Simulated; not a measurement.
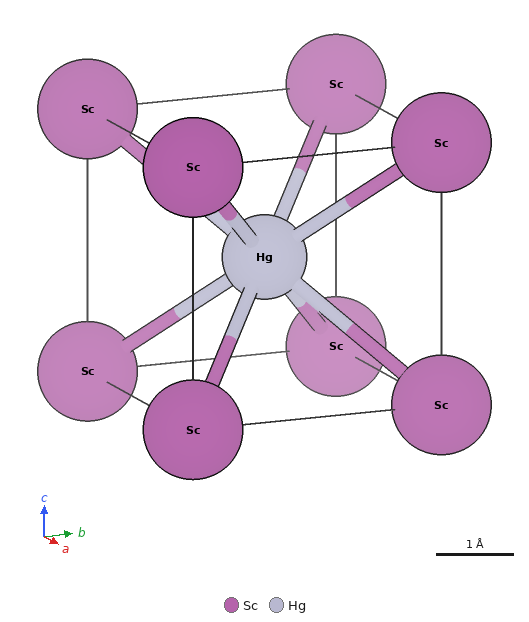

Figure 1. The structure (ball-and-stick view of the cell of the calculation, seen slightly off an axis). An atom can appear more than once, as a periodic image.

## ScHg: single-point calculation

- system: ScHg (Pm-3m, 2 atoms in the cell)
- method: DFT PBEsol, spin-orbit coupling, plane waves, PAW

It belongs to a series of runs on one base structure; here: volume × 1.05, atoms carried along.

## Input
```yaml
crystal:
  lattice:
    - [3.5370595455, 0.0, 0.0]
    - [0.0, 3.5370595455, 0.0]
    - [0.0, 0.0, 3.5370595455]
  atoms:
    - { symbol: Sc, position: [0.0, 0.0, 0.0] }
    - { symbol: Hg, position: [0.5, 0.5, 0.5] }
basis:
  ecutwfc: 420
  ecutrho_ratio: 4
kpoints:
  mp_grid: { grid: [6, 6, 6] }
hamiltonian:
  xc: pbesol
scf:
  occupations: { method: gaussian, width: 0.05 }
output:
  forces: true
  stress: true
  eigenvalues: true
  populations: true
  topological_invariants: true
magnetization:
  noncollinear: true
  spin_orbit: true
```

Launch command:
```bash
dft run input.yaml --threads 4 --pin off --max-ram 9216MiB --backend cpu --events-out ev --progress --plain --runs-dir out
```

## The program's output
```
band count auto-derived: 48 (N_el = 31.0; filled up to band 31; 40 without output.topological_invariants, output.pair_interaction, output.eigenstates.de_dk, output.active_space.bands or, under a hybrid functional, output.transmission)
Engine: dft, x86_64-unknown-linux-gnu
Pseudopotentials: kind: paw_fr
Pseudopotential: Sc, paw_fr, valence charge 11, recommended cutoff 420 eV (normal), Sc.paw#standard-fr
Pseudopotential: Hg, paw_fr, valence charge 20, recommended cutoff 420 eV (normal), Hg.paw#standard-fr
Functional definition: PBEsol
  exchange = pbesol_x
  correlation = pbesol_c
non-collinear run that drives no moment, with spin-orbit: no starting moment large enough to seed its density (crystal.atoms[].spin), no starting occupations that ask for one, no magnetisation constraint and no magnetic field, so the semilocal B_xc is pinned to zero
Crystal: 2 atoms, lattice volume = 44.251 Å³
Basis set: ecut = 420 eV, 847 PW (Γ), exchange–correlation on 48×48×48 points (8 copies of the dense FFT grid, shifted against one another)
Bands: 48, of which v1, the nominal top of the filled ones, is band 31 counted from 1 (30 counted from 0)
Symmetry: 48 space group operations + 48 with time reversal
Magnetic group: BNS 221.93 (UNI 1595), of the structure as read, at distance tolerance 3.5e-5 Å
k-points: 20 of 216
Projection manifold: j_resolved (fully-relativistic pseudo-atomic orbitals)
Non-local potential: Sc, projectors of the file, l = 0: 3, l = 1: 4, l = 2: 6, l = 3: 2
Non-local potential: Hg, projectors of the file, l = 0: 3, l = 1: 4, l = 2: 4, l = 3: 2
PAW form: soft (Blöchl's): semilocal exchange-correlation on the pseudo side does not see the compensation charge
PAW frozen core: Sc, regenerated for the run's functional, and the local potential with it (the file was generated under x = pbe(κ = 0.804, μ = 0.2195149727645171), c = pbe(β = 0.06672455060314922))
PAW frozen core: Hg, regenerated for the run's functional, and the local potential with it (the file was generated under x = pbe(κ = 0.804, μ = 0.2195149727645171), c = pbe(β = 0.06672455060314922))
PAW one-centre angular grid: Sc, 590 points (default); XC on 96 Gauss nodes
PAW one-centre angular grid: Hg, 590 points (default); XC on 64 Gauss nodes
Initial density: superposition of atomic densities (chi_scale 0.1, normalization cell, long waves kept (reshape's long-wave potential 0.00 eV rms))
Initial wavefunctions: pseudopotential atomic-orbital guess
Functional: x = pbesol(κ = 0.804, μ = 0.12345679012345678), c = pbesol(β = 0.046)
SCF iter   1: F=—  HF=-15822.405356 eV  |F-HF|=—  |Δ(HF+E_count)|=         —  Δρ=1.07e-1  dr2=9.14e0  dr2_m=0.00e0 (ungated)  ethr=3.10e-3  |M|=0.00e0 ∫|m|=0.00e0 μB  |m|>n=0.0e0 m-floor=0.0e0 τ_xc=0.0e0  β_m=0.30  ⟨swp⟩=6.5  Hψ=2122  notcnv=0  defer=44
preconditioner: auto → Resta (q_TF=auto, 2.571 Å⁻¹)  ε∞=7.7  [insulator: Δε(μ)=0.074 eV  Ē_g=8.377 eV  σ=0.050 eV  W_gap=0.66  n_scr=18 (ndim 8)  ℏωp=21.6 eV  f_vac=0.000  D(μ)=2.77/eV (n_scr^D=26)  ε∞_Penn≈7.7]
spin=Noncollinear: Resta preconditioning applied to the charge; magnetization (m_x, m_y, m_z) channels mix plain (no charge-response kernel on spin).
SCF iter   2: F=—  HF=-15820.842804 eV  |F-HF|=—  |Δ(HF+E_count)|=    1.56e0  Δρ=4.30e-2  dr2=1.49e0  dr2_m=0.00e0 (ungated)  ethr=3.10e-3  |M|=0.00e0 ∫|m|=0.00e0 μB  |m|>n=0.0e0 m-floor=0.0e0 τ_xc=0.0e0  β_m=0.39  ⟨swp⟩=2.1  Hψ=792  notcnv=0  defer=174
preconditioner: auto → Kerker (q_TF=auto, 2.571 Å⁻¹)  [metal: Δε(μ)=0.036 eV  Ē_g=9.437 eV  σ=0.050 eV  W_gap=0.38  n_scr=18 (ndim 8)  ℏωp=21.6 eV  f_vac=0.000  D(μ)=4.77/eV (n_scr^D=80)]
spin=Noncollinear: Kerker preconditioning applied to the charge; magnetization (m_x, m_y, m_z) channels mix plain (no charge-response kernel on spin).
SCF iter   3: F=—  HF=-15820.485268 eV  |F-HF|=—  |Δ(HF+E_count)|=   3.58e-1  Δρ=1.56e-2  dr2=1.35e-1  dr2_m=0.00e0 (ungated)  ethr=3.10e-3  |M|=0.00e0 ∫|m|=0.00e0 μB  |m|>n=0.0e0 m-floor=0.0e0 τ_xc=0.0e0  β_m=0.58  ⟨swp⟩=2.0  Hψ=714  notcnv=0  defer=174
SCF iter   4: F=—  HF=-15820.453845 eV  |F-HF|=—  |Δ(HF+E_count)|=   3.14e-2  Δρ=6.47e-3  dr2=1.63e-2  dr2_m=0.00e0 (ungated)  ethr=4.37e-4  |M|=0.00e0 ∫|m|=0.00e0 μB  |m|>n=0.0e0 m-floor=0.0e0 τ_xc=0.0e0  β_m=0.72  ⟨swp⟩=2.1  Hψ=751  notcnv=0  defer=174
SCF iter   5: F=—  HF=-15820.451549 eV  |F-HF|=—  |Δ(HF+E_count)|=   2.30e-3  Δρ=1.48e-3  dr2=1.05e-3  dr2_m=0.00e0 (ungated)  ethr=5.25e-5  |M|=0.00e0 ∫|m|=0.00e0 μB  |m|>n=0.0e0 m-floor=0.0e0 τ_xc=0.0e0  β_m=0.86  ⟨swp⟩=3.0  Hψ=779  notcnv=0  defer=174
SCF iter   6: F=—  HF=-15820.451418 eV  |F-HF|=—  |Δ(HF+E_count)|=   1.31e-4  Δρ=3.60e-4  dr2=7.40e-5  dr2_m=0.00e0 (ungated)  ethr=3.37e-6  |M|=0.00e0 ∫|m|=0.00e0 μB  |m|>n=0.0e0 m-floor=0.0e0 τ_xc=0.0e0  β_m=0.93  ⟨swp⟩=2.0  Hψ=547  notcnv=0  defer=174
SCF iter   7: F=—  HF=-15820.451402 eV  |F-HF|=—  |Δ(HF+E_count)|=   1.63e-5  Δρ=6.24e-5  dr2=2.79e-6  dr2_m=0.00e0 (ungated)  ethr=2.39e-7  |M|=0.00e0 ∫|m|=0.00e0 μB  |m|>n=0.0e0 m-floor=0.0e0 τ_xc=0.0e0  β_m=0.96  ⟨swp⟩=2.0  Hψ=530  notcnv=0  defer=174
SCF iter   8: F=—  HF=-15820.451401 eV  |F-HF|=—  |Δ(HF+E_count)|=   4.61e-7  Δρ=1.54e-5  dr2=1.74e-7  dr2_m=0.00e0 (ungated)  ethr=9.01e-9  |M|=0.00e0 ∫|m|=0.00e0 μB  |m|>n=0.0e0 m-floor=0.0e0 τ_xc=0.0e0  β_m=0.98  ⟨swp⟩=2.5  Hψ=523  notcnv=0  defer=174
SCF iter   9: F=-15820.451401 eV  HF=-15820.451401 eV  |F-HF|=4.07e-9  |Δ(HF+E_count)|=   3.16e-8  Δρ=2.35e-6  dr2=5.07e-9  dr2_m=0.00e0 (ungated)  ethr=3.23e-10  |M|=0.00e0 ∫|m|=0.00e0 μB  |m|>n=0.0e0 m-floor=0.0e0 τ_xc=0.0e0  ⟨swp⟩=9.6  Hψ=2033  notcnv=0
Converged-ψ floor refinement (derivative, response, wavefunction or occupation consumer): ⟨swp⟩=5.1  Hψ=3482  notcnv=0
SCF 1 converged in 9 iterations: F = -15820.451401 eV  dr2 = 5.07e-9
  greatest PAW one-centre occupation: 1.000 electrons in one spin orbital (limit 2), on the Hg atom at site 1 (counted from 0), in its partial waves of l = 0
SCF converged after 9 iterations
Magnetization: |M| = 0.0000 μB,  M = (+0.0000, +0.0000, +0.0000) μB
Absolute magnetization: 0.0000 μB (∫|m|)
  site 0: m = (+0.0000, +0.0000, +0.0000) μB, |m| = 0.0000 μB  (R = 1.26 Å)
  site 1: m = (+0.0000, +0.0000, +0.0000) μB, |m| = 0.0000 μB  (R = 1.26 Å)
Free energy (F): -15820.451401 eV
Harris-Foulkes:  -15820.451401 eV  (|F-HF|=4.07e-9)
Internal energy: -15820.447910 eV  (E = F + TS)
E sigma→0 (E₀):  -15820.449656 eV
Entropy (-TS):   -0.003492 eV (-1.746 meV/atom)
Fermi energy:    13.658221 eV
--- Per-component energies (eV) ---
  E_band       = -558.285754
  E_kinetic    = 863.503521
  E_local      = -3408.242650  (includes V_loc(G=0)·N_el)
  E_nonlocal   = 140.875472
  E_hartree    = 1393.439882
  E_xc         = -323.912603
  E_vxc        = -392.433082  (∫ρ·V_xc dr)
  E_paw        = -10759.333728  (= ΣΔE_a)
  E_vpaw       = -548.871119  (= ΣTr[D̂ρ^β])
  E_aug_tail   = 0.000858  (compensation charges beyond the density's cutoff)
  E_ewald      = -3727.242561
  E_core_change = 0.463899  (= ΣΔE_core)
  E_smearing   = -0.003492  (= −TS)
  E_closure    = -0.000000  (closes the sum)
  Σ components = -15820.451401   (vs F -15820.451401, Δ=0.00e0)
--- Forces (eV/Å), atoms counted from 1 ---
  atom   1  Sc    -0.00000000     0.00000000     0.00000000
  atom   2  Hg     0.00000000    -0.00000000     0.00000000
  max |Σ_I F_I| component: 2.00e-29 eV/Å
--- Stress (GPa, compression-positive) ---
       -5.471479       0.000000       0.000000
       -0.000000      -5.471479       0.000000
        0.000000      -0.000000      -5.471479
  P = ⅓ Tr σ = -5.4715 GPa (-54.715 kbar)
--- Band table (eV; the first three rows and the last of 20) ---
  k-point 0: bands = ["-101.5792", "-101.5792", "-63.6475", "-63.6475", "-45.2644", "-45.2644", "-45.2644", "-45.2644", "-36.4482", "-36.4482", "-15.4436", "-15.4436", "-14.9311", "-14.9311", "-14.9311", "-14.9311", "5.1605", "5.1605", "5.1605", "5.1605", "5.2958", "5.2958", "6.9021", "6.9021", "6.9021", "6.9021", "7.3506", "7.3506", "13.9048", "13.9048", "13.9048", "13.9048", "15.8836", "15.8836", "15.8836", "15.8836", "15.9434", "15.9434", "17.3345", "17.3345", "18.7360", "18.7360", "18.7360", "18.7360", "22.2389", "22.2389", "25.2091", "25.2091"]
  k-point 1: bands = ["-101.5792", "-101.5792", "-63.6476", "-63.6476", "-45.2656", "-45.2656", "-45.2643", "-45.2643", "-36.4462", "-36.4462", "-15.4510", "-15.4510", "-14.9481", "-14.9481", "-14.9294", "-14.9294", "5.1786", "5.1786", "5.2033", "5.2033", "5.6927", "5.6927", "6.9204", "6.9204", "6.9451", "6.9451", "7.3212", "7.3212", "13.6251", "13.6251", "13.8302", "13.8302", "15.2071", "15.2071", "15.3793", "15.3793", "15.8540", "15.8540", "16.7208", "16.7208", "18.9817", "18.9817", "19.7635", "19.7635", "23.1999", "23.1999", "25.1058", "25.1058"]
  k-point 2: bands = ["-101.5791", "-101.5791", "-63.6478", "-63.6478", "-45.2681", "-45.2681", "-45.2640", "-45.2640", "-36.4423", "-36.4423", "-15.4678", "-15.4678", "-14.9797", "-14.9797", "-14.9261", "-14.9261", "5.2130", "5.2130", "5.2587", "5.2587", "6.5427", "6.5427", "6.9464", "6.9464", "7.2813", "7.2813", "7.3942", "7.3942", "11.7972", "11.7972", "13.6759", "13.6759", "14.5088", "14.5088", "14.6938", "14.6938", "15.7529", "15.7529", "16.2808", "16.2808", "20.9415", "20.9415", "21.8819", "21.8819", "23.2502", "23.2502", "24.8309", "24.8309"]
  k-point 19: bands = ["-101.5790", "-101.5790", "-63.6489", "-63.6489", "-45.2707", "-45.2707", "-45.2707", "-45.2707", "-36.4265", "-36.4265", "-15.5188", "-15.5188", "-15.0123", "-15.0123", "-15.0123", "-15.0123", "5.2537", "5.2537", "5.2537", "5.2537", "6.6898", "6.6898", "7.5097", "7.5097", "7.5097", "7.5097", "11.4633", "11.4633", "12.1406", "12.1406", "12.1406", "12.1406", "12.6427", "12.6427", "16.4068", "16.4068", "16.4068", "16.4068", "18.7313", "18.7313", "18.7313", "18.7313", "18.9252", "18.9252", "19.4790", "19.4790", "20.2429", "20.2429"]
--- Löwdin populations: 2 sites ---
  site symbol       q [e]
     0     Sc     11.0489
     1     Hg     19.2077
  spilling = 0.023983 (of n_electrons = 31.000000)
--- Topological invariants of the lowest 31 bands, as many as the electrons (of this functional, at the state reached) ---
  no Z2 indices: the filled and the empty bands touch
  bands 31 and 32 are not found separated in these cells of the mesh, within one of each symmetry-equivalent set of those that the search began with, neighbours on one line: 10
    smallest gap kept 0 eV, known to 3.2e-4 eV, at k = (0.3333, 0.3333, 0.3333) in reciprocal vectors, cells: 10
  smallest direct gap kept (no minimum is searched for): 0 eV, known to 3.2e-4 eV, at k = (0.0000, 0.0000, 0.0000) in reciprocal vectors
  plane       ν
  k1 = 0      –   in a cell that reaches it, or an image of one, bands 31 and 32 touch: smallest gap kept 0 eV, known to 3.2e-4 eV, at k = (0.0000, 0.0000, 0.0000) in reciprocal vectors
  k1 = 1/2    –   in a cell that reaches it, or an image of one, bands 31 and 32 touch: smallest gap kept 0 eV, known to 3.2e-4 eV, at k = (0.0000, 0.0000, 0.3333) in reciprocal vectors
  k2 = 0      –   in a cell that reaches it, or an image of one, bands 31 and 32 touch: smallest gap kept 0 eV, known to 3.2e-4 eV, at k = (0.0000, 0.0000, 0.0000) in reciprocal vectors
  k2 = 1/2    –   in a cell that reaches it, or an image of one, bands 31 and 32 touch: smallest gap kept 0 eV, known to 3.2e-4 eV, at k = (0.0000, 0.0000, 0.3333) in reciprocal vectors
  k3 = 0      –   in a cell that reaches it, or an image of one, bands 31 and 32 touch: smallest gap kept 0 eV, known to 3.2e-4 eV, at k = (0.0000, 0.0000, 0.0000) in reciprocal vectors
  k3 = 1/2    –   in a cell that reaches it, or an image of one, bands 31 and 32 touch: smallest gap kept 0 eV, known to 3.2e-4 eV, at k = (0.0000, 0.0000, 0.3333) in reciprocal vectors
```

## Results in brief

- outcome: converged
- space group (tolerance 0.01 Å): Pm-3m (221)
- electrons treated: 31
- free energy: −15820.4514 eV
- Fermi energy: 13.658 eV
- gap on the k-point mesh: none (metallic)
- net moment of the cell: 0.00 μB
- integrated absolute moment: 0.00 μB
- pressure: −5.47 GPa
- largest force (length of the vector): under 0.001 eV/Å
- hardware: 4 threads of AMD EPYC (Zen 5), 16 GiB of memory available, shared host
- wall time: 1.4 s (CPU time 4.2 s)
- peak memory: 0.63 GiB

## Notes

The cell is under a tension of 5.5 GPa at this level, so it is not at its equilibrium volume.
